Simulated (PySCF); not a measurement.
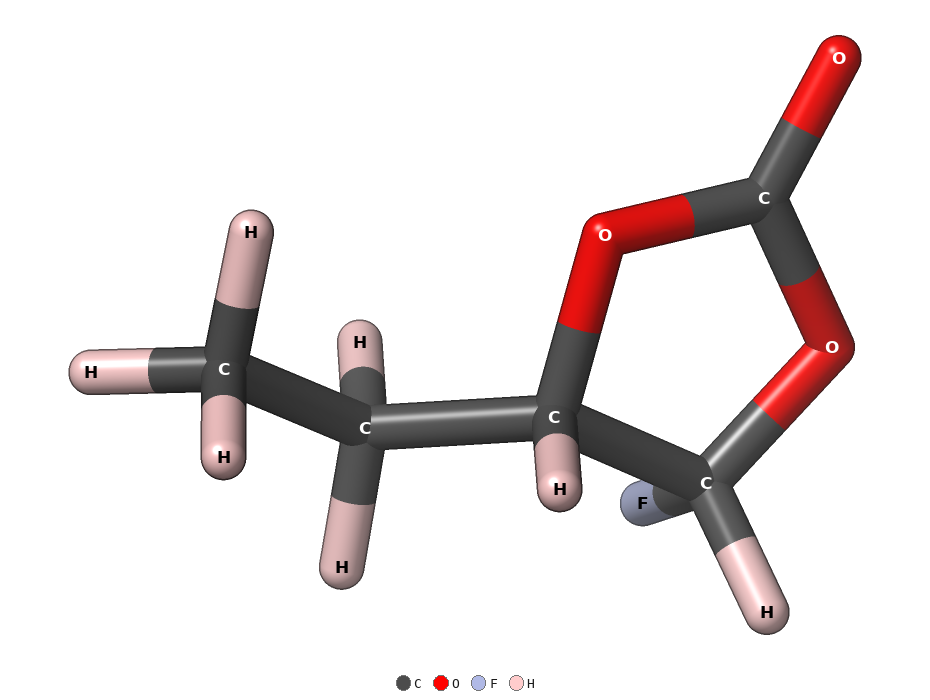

Geometry: an end point of a reaction path computed with GFN2-xTB. Properties computed with PBE0/pcSseg-1, gas phase (PySCF 2.14.0).

Predict the main results.

The species is C₅H₇FO₃ (`CC[C@@H]1OC(=O)O[C@@H]1F`).
- dipole moment: 5.01 D
- HOMO energy (Kohn–Sham orbital): −8.98 eV
- LUMO energy (Kohn–Sham orbital): 0.61 eV
- HOMO–LUMO gap: 9.59 eV

Run time: the PBE0/pcSseg-1 NMR shielding run behind this (16 atoms in its input) took 20 s of wall time on one thread of Arm Neoverse V2, with a peak memory of 0.84 GiB. The host was shared with other jobs.
